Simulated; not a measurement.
# ZnBr2 (model cell, started as rutile): from the cell to its phonons, part 3 of 3

Wanted: phonon frequencies of ZnBr2 (model cell, started as rutile) and what follows from them.

DFT PBEsol, scalar-relativistic, plane waves, PAW.

So far. Step 3 (Relaxing to small forces for the phonons): The largest force component left is 0.17 meV/Å and the pressure is 0.000 GPa, within the tolerances set. The cell now holds 25.15 Å³/atom. The relaxed cell has a = 6.378, c = 3.710 Å (conventional setting).

The structure was built from a prototype and need not be the compound's stable phase.

## Step 4: The dispersion (continued)

Optical modes at the zone centre, without and with the macroscopic field of the longitudinal modes; each column is sorted by frequency, so a row need not hold one and the same mode. Modes with and without the field, by row:

```csv
rank among optical modes,no field (cm⁻¹),"q along (1, 0, 0) (cm⁻¹)","q along (0, 0, 1) (cm⁻¹)"
1,-46.1,-46.1,-46.1
2,-46.1,-3.4,-46.1
3,-3.4,60,-3.4
4,60,76.8,60
5,76.8,81.8,76.8
6,85.6,85.6,85.6
7,85.6,88,85.6
8,88,88,88
9,88,107.3,88
10,150.2,150.2,150.2
11,164,164,170.1
12,170.1,170.1,187.3
13,187.3,187.3,194.9
14,194.9,194.9,194.9
15,194.9,215.2,223
```

Born charge (rows field, columns displacement) (e), principal values of the symmetric part by kind of site:

```csv
atom,atoms with these values,low,middle,high,mean
Zn1,2,2.18,2.90,3.03,2.70
Br3,4,-2.00,-1.45,-0.60,-1.35
```

In full for Br3:

```
-1.30 -0.70  0.00
-0.70 -1.30  0.00
 0.00  0.00 -1.45
```

High-frequency dielectric tensor:

```
4.94 0.00 0.00
0.00 4.94 0.00
0.00 0.00 5.18
```

Transverse modes; imaginary modes are left out. Infrared lines, with heights relative to the strongest:

```csv
position (cm⁻¹),label,relative intensity
60,B1u,0.0
77,A2g,0.0
86,Eu,3.0
88,Eg,0.0
150,A1g,0.0
164,A2u,100
170,B1u,0.0
187,B2g,0.0
195,Eu,47
```

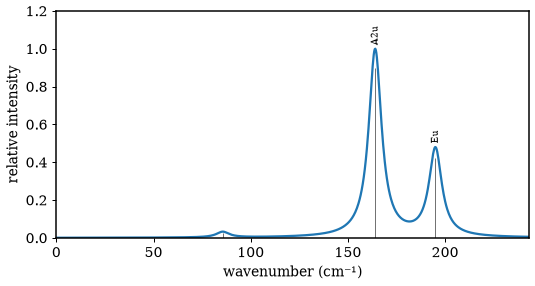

The infrared spectrum, broadened with Lorentzians of width 8 cm⁻¹; bars mark the lines.

Activity x (w_L - w)^4 (n + 1)/w, 532 nm, 300 K; imaginary modes are left out; the tensors are static ones, while 532 nm light lies above the computed direct gap, where resonance would change the heights; modes without the macroscopic field alone. Raman lines, with heights relative to the strongest:

| position (cm⁻¹) | label | relative intensity |
| --- | --- | --- |
| 60 | B1u | 0.0 |
| 77 | A2g | 0.0 |
| 86 | Eu | 0.0 |
| 88 | Eg | 4.7 |
| 150 | A1g | 100 |
| 164 | A2u | 0.0 |
| 170 | B1u | 0.0 |
| 187 | B2g | 2.5 |
| 195 | Eu | 0.0 |

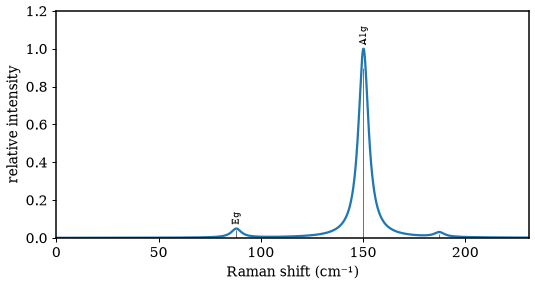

The Raman spectrum, broadened with Lorentzians of width 6 cm⁻¹; bars mark the lines.

Frequencies (cm⁻¹) solved at each irreducible wavevector; negative means imaginary. Frequencies by wavevector, by row:

| q in reciprocal lattice units | star | mode 1 | mode 2 | mode 3 | mode 4 | mode 16 | mode 17 | mode 18 |
| --- | --- | --- | --- | --- | --- | --- | --- | --- |
| 0 0 0 | 1 | -46.1 | -46.1 | -3.4 | 0 | 187.3 | 194.9 | 194.9 |
| 0 0 -0.5 | 1 | -51 | -51 | 50 | 50 | 173.5 | 205.3 | 205.3 |

Symmetry leaves 2 wavevectors to solve. The lowest mode among them, the acoustic zeros apart, lies at q = (0, 0, -0.5) and is imaginary, 51.0i cm⁻¹, so the energy falls along it.

The log warns of the k mesh: “the force constants stand on the 4×4×6 k-mesh, whose period is 9.90 times the interband length at k = (0.0000, 0.0000, 0.0000), direct gap 1.788 eV, under 14: take them and everything formed from them as unconverged”.

## Step 5: Summary of results

```
space group after relaxation (within 0.01 Å)            : P4_2/mnm
volume per atom                                         : 25.1 Å³
gap on the k-mesh                                       : 1.79 eV
highest optical mode at the zone centre (no LO-TO term) : 195 cm⁻¹
top of the zone-centre spectrum with the field          : 223 cm⁻¹
lowest optical zone-centre mode                         : -46.1 cm⁻¹
mean high-frequency dielectric constant                 : 5.02
largest Born charge (third of the trace)                : 2.70 e
lowest mode on the q mesh (acoustic modes at Γ apart)   : -51.0 cm⁻¹
imaginary modes on the 1×1×2 q mesh                     : yes
```

Modes are clearly imaginary (beyond 10i cm⁻¹) at 2 of the 2 irreducible wavevectors, most at q = (0, 0, -0.5) (51.0i cm⁻¹), so this structure is not a minimum of the energy. Without the field, the optical modes at Γ span -46 to 195 cm⁻¹ (negative means imaginary). With the macroscopic field of the longitudinal modes the top of the zone-centre spectrum lies at 223 cm⁻¹, against 195 cm⁻¹ without it. Among the real modes, the strongest infrared line is at 164 cm⁻¹. Averaged over orientations, the strongest Raman line at 532 nm and 300 K is at 150 cm⁻¹. The tensors are the static, non-resonant ones, while 532 nm light (2.33 eV) lies above the computed gap. With the field response the log warns that the k mesh is coarse for the force constants too, so the frequencies may not be converged. The q mesh is too sparse to interpolate, so only the solved wavevectors are given. The program warns that the interpolation holds no quadrupole term, so branches close to Γ can be off in this crystal. The starting cell was built on a prototype and not taken from a measurement, so the phase need not exist. These are harmonic frequencies at zero temperature: anharmonic shifts, linewidths and thermal expansion are left out.

Wall times in the study that this comes from, which may hold more runs than are used here (PBEsol, ZnBr2, cutoff 420 eV), all on 8 threads of Intel Xeon 6975P-C (Granite Rapids), shared host:

| run | atoms | k-mesh | q-mesh | runs | wall time |
| --- | --- | --- | --- | --- | --- |
| SCF | 6 | 4×4×4 | – | 1 | 1.8 s |
| cell relaxation | 6 | 4×4×6 | – | 5 | 4.1 to 43 s each |
| DFPT phonons and Raman tensors | 6 | 4×4×6 | 1×1×2 | 1 | 3.2 min |
| SCF | 12 | 4×4×4 | – | 19 | 3.5 to 4.8 s each |
| cell relaxation | 12 | 4×4×4 | – | 3 | 48 to 70 s each |
| SCF | 6 | 4×4×6 | – | 21 | 1.3 to 3.4 s each |
| DFPT phonons and Raman tensors | 6 | 4×4×6 | – | 3 | 3.3 to 5.4 min each |

[Logs are printed without paths, hosts, clocks, repeated set-up lines and the standing remarks that a program may print on its own settings, such as how far it seeks lower states.]

[Hosts, paths, dates, database ids (printed as entryN), source tags and the programs' standing remarks are cut or masked in the printed files.]
